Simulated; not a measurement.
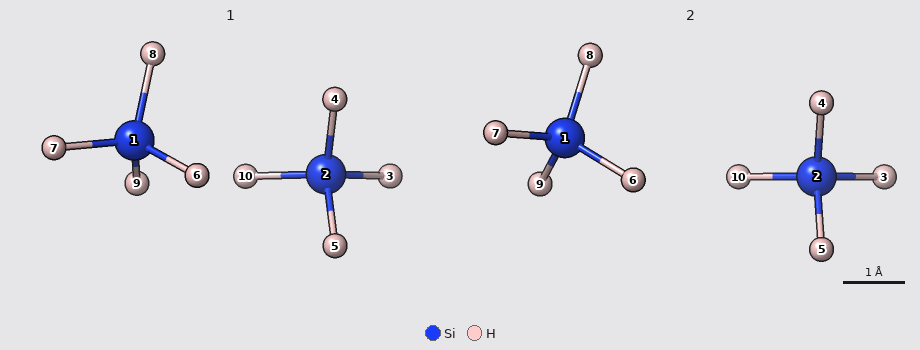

Two geometries of Si2H8, drawn at one scale. One is the start of a relaxation, the other its converged end. Style: ball-and-stick. Shown at a tilt.

These are results of RKS PBE0/6-31G*, not measurements. Settings: no spin polarisation; force threshold 0.03 eV/Å; at most 50 steps.

> Which geometry has the lower energy?

Structure 2 is the relaxed one. The run was meant to prepare an end point of a later path (reaction) calculation, from a guessed geometry; whether the relaxed structure still is that end point isn't judged here. After 8 geometry steps the energy has fallen by 5.61 kcal/mol. The largest force component goes from 0.58 to 0.0088 eV/Å. The forces were under the threshold at step 4 (counted from 0), but the run went on from there. H9 moves most after the best rigid fit: 0.96 Å. Largest moves by element: H 0.96 Å, Si 0.52 Å. Among the contacts that change: Si1–Si2 3.432 → 4.452 Å, Si1–H9 1.470 → 1.488 Å. Among the angles between lasting bonds that change: H7–Si1–H9 111.8° → 109.5°.

Run time: the PBE0/6-31G* relaxation behind this (10 atoms in its input) needed 18 s on one thread of Arm Neoverse V1, with a peak memory of 0.1 GiB. The command was `dft run input.yaml --threads 1 --pin off --max-ram 2048MiB --backend cpu --events-out ev --progress --plain --runs-dir out`. The host was shared with other jobs. The program was a development build.
